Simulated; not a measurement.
# PbSe: phonon dispersion

A single layer of PbSe with a square cell, 2.8 Å from its lowest to its highest nuclei, with a = 4.279 Å in the plane. The phonons were computed with LDA by linear response on a 4 × 4 × 1 mesh of wavevectors (a plane-wave cutoff of 420 eV and 8 × 8 × 1 k-points). The density of states is smoothed a little.

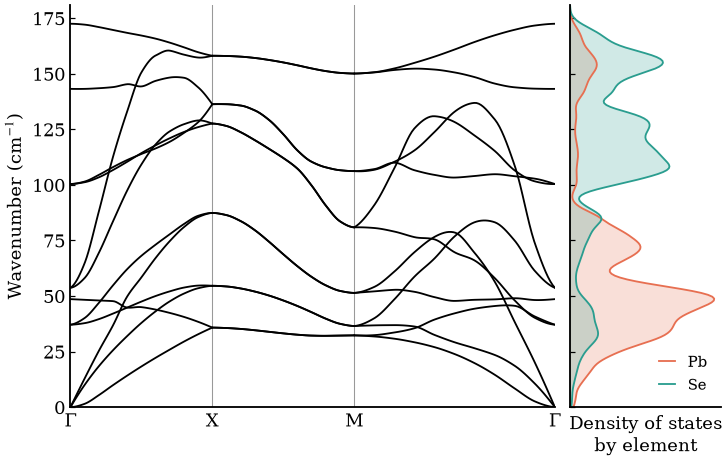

**How many atoms does the primitive cell hold, judging by the number of branches?** Four: there are 12 branches, three for each atom.

**What is the highest frequency on the path, in cm⁻¹ and in meV?** 172 cm⁻¹, which is 21.4 meV.

In the lowest 30 % of the frequency range Pb has 82 % of the density of states, in the highest quarter Se has 78 %. The long-range electric field of polar modes is left out.

Cost of the run (DFPT phonons, LDA, PbSe, 4 atoms, k-mesh 8×8×1, cutoff 420 eV, q-mesh 4×4×1): 9.1 min of wall time on 8 threads of Arm Neoverse V1, shared host.
